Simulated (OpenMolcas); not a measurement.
# NO2F (SMILES O=[N+]([O-])F): revPBE/6-31G

Aim: the energy change on altering one bond length of NO2F at revPBE/6-31G, from 2 runs. 

The calculation is run with OpenMolcas 26.06.

## 1. Starting point

The species is NO2F (4 atoms), meant as a singlet with charge 0. As SMILES, `O=[N+]([O-])F`. The shape is that of a GFN2-xTB optimisation.

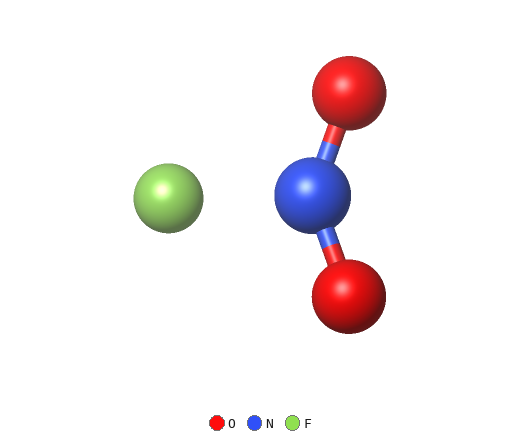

The structure, seen from a chosen angle (oxygen red, nitrogen blue, fluorine green).

## 2. A single-point energy at revPBE/6-31G

geom.xyz reads:

```xyz
4

O      0.188740     0.465950     1.115660
N      0.109710    -0.098240     0.122020
O      0.475520    -1.064170    -0.373030
F     -0.773970     0.696460    -0.864650
```

job.input reads:

```
* FNO2 Kohn-Sham DFT

&GATEWAY
  BASLIB=$CurrDir
  COORD=geom.xyz
  BASIS=6-31G
  GROUP=NoSym

&SEWARD

&SCF
  KSDFT=revPBE
  PRORBITALS=1 1
```

The basis set 6-31G is read from a file made from the Basis Set Exchange's data (not shown).

Started as:

```sh
export MOLCAS_MEM=1860
pymolcas job.input > job.log
```

Standard output, cut to the lines that bear on the results:

```text
--- Start Module: gateway ---
[...]
--- Stop Module: gateway /rc=_RC_ALL_IS_WELL_ ---
--- Start Module: seward ---
[...]
      Basis functions           36
--- Stop Module: seward /rc=_RC_ALL_IS_WELL_ ---
--- Start Module: scf ---
[...]
       Convergence after  17 Iterations
[...]
::    Total KS-DFT energy                            -304.7035059421
[...]
      Total spin, S                                     0.0000000000
[...]
      Total electronic charge=   32.000000
      Total            charge=   -0.000000
[...]
      Dipole Moment (debye):
      Origin of the operator (angstrom)=   -0.0391    0.0352   -0.0437
                   X=  6.5823E-01               Y= -5.9140E-01               Z=  7.3428E-01           Total=  1.1499E+00
      Quadrupole Moment (debye*angstrom):
[...]
--- Stop Module: scf /rc=_RC_ALL_IS_WELL_ ---
[...]
```

It took 2.9 s on 1 thread of Arm Neoverse V2, shared host; peak memory 0.37 GiB.

## 3. The distorted shape at the same level

geom.xyz reads:

```xyz
4

O      0.228258     0.748066     1.612517
N      0.109710    -0.098240     0.122020
O      0.475520    -1.064170    -0.373030
F     -0.773970     0.696460    -0.864650
```

job.inp reads:

```
&gateway
 baslib=$CurrDir
 coord=geom.xyz
 basis=6-31G
 group=NoSym

&seward

&scf
 ksdft=revPBE
 prorbitals=1 1
```

The basis set 6-31G is read from a file made from the Basis Set Exchange's data (not shown).

Started as:

```sh
export MOLCAS_MEM=1860
pymolcas job.inp > job.log
```

Standard output, cut to the lines that bear on the results:

```text
--- Start Module: gateway ---
[...]
--- Stop Module: gateway /rc=_RC_ALL_IS_WELL_ ---
--- Start Module: seward ---
[...]
      Basis functions           36
--- Stop Module: seward /rc=_RC_ALL_IS_WELL_ ---
--- Start Module: scf ---
[...]
       Convergence after  21 Iterations
[...]
::    Total KS-DFT energy                            -304.6287562532
[...]
      Total spin, S                                     0.0000000000
[...]
      Total electronic charge=   32.000000
      Total            charge=   -0.000000
[...]
      Dipole Moment (debye):
      Origin of the operator (angstrom)=   -0.0294    0.1046    0.0786
                   X=  3.8459E-01               Y= -1.1841E+00               Z= -7.6425E-01           Total=  1.4608E+00
      Quadrupole Moment (debye*angstrom):
[...]
--- Stop Module: scf /rc=_RC_ALL_IS_WELL_ ---
[...]
```

Run time: 3.3 s. Hardware: 1 thread of Arm Neoverse V2, shared host; peak memory 0.37 GiB.

## 4. Summary of results

Level: revPBE/6-31G.

```
                                                         quantity          value
                                        first shape: total energy  -304.70351 Eh
                                       first shape: dipole moment         1.15 D
                                         first shape: HOMO energy       -8.18 eV
                                         first shape: LUMO energy       -3.50 eV
                                       first shape: HOMO–LUMO gap        4.69 eV
                                    distorted shape: total energy  -304.62876 Eh
                                   distorted shape: dipole moment         1.46 D
                                     distorted shape: HOMO energy       -7.12 eV
                                     distorted shape: LUMO energy       -5.46 eV
                                   distorted shape: HOMO–LUMO gap        1.65 eV
energy change with the O1–N2 bond stretched from 1.145 to 1.718 Å       2.034 eV
```

With the O1–N2 bond stretched from 1.145 to 1.718 Å the energy rises by 2.03 eV (196 kJ/mol). The first shape isn't relaxed at this level, so the change isn't measured from a minimum. A restricted reference can't describe the breaking bond well at this length.
